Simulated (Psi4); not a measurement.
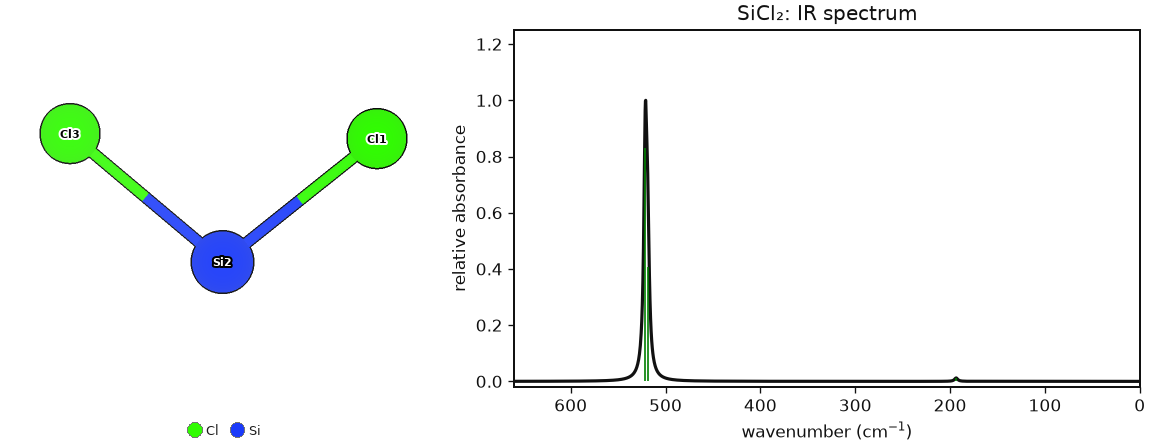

Infrared spectrum of SiCl₂, SMILES Cl[Si]Cl. Unscaled harmonic wavenumbers and double-harmonic intensities, TPSSh/def2-SVP (dispersion D3(BJ)), Psi4 1.11, at a geometry relaxed at this level, isolated molecule. Lorentzian lines of 4 cm⁻¹ full width. Close modes add up in the curve.

### List the modes.

```
 cm⁻¹  km/mol
193.6     2.5
518.8    83.8
521.2   171.2
```

Known limits of this run: closed-shell singlet; other spin states weren't compared here; double-zeta basis.

The Psi4 run behind this (3 atoms in its input) took 64 s on one thread of Intel Xeon Platinum 8259CL (Skylake/Cascade Lake). The host was shared with other jobs.
